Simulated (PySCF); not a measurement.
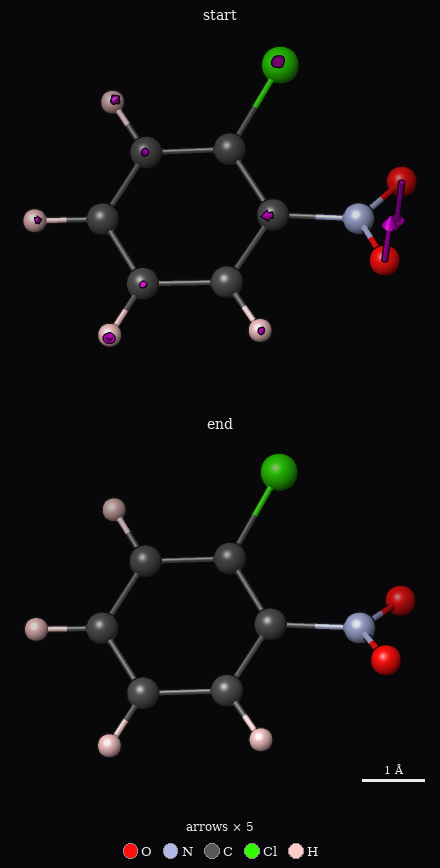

The structure of C$_{6}$H$_{4}$ClNO$_{2}$ before (top) and after (bottom) a relaxation, at one scale. The purple arrows give the displacements, 5 times their true length.

A ball-and-stick model, seen at a tilt.

The start comes from GFN2-xTB. Its atoms were then displaced at random by about 0.01 Å.

Level of theory: PBE0-D3(BJ)/def2-TZVP geometry optimisation, gas phase in PySCF 2.14.0, density-fitted response routines. 

### Describe what moved and what it gained.

The atom that moves furthest after the best rigid fit is an O atom (0.21 Å). Largest moves by element: O 0.21 Å, Cl 0.06 Å, H 0.05 Å, C 0.04 Å, N 0.01 Å. Some distances before and after: C–N 1.410 → 1.465 Å, C–C 1.424 → 1.386 Å, C–H 1.118 → 1.083 Å, C–C 1.373 → 1.389 Å. Among the angles between lasting bonds that change: C–C–C 118.1° → 120.9°, C–C–Cl 121.0° → 123.5°, N–C–C 124.8° → 122.7°. After 10 geometry steps the energy has fallen by 14.3 kJ/mol. The run took 5.1 min on 2 threads of AMD EPYC 7R13 Processor (shared host).
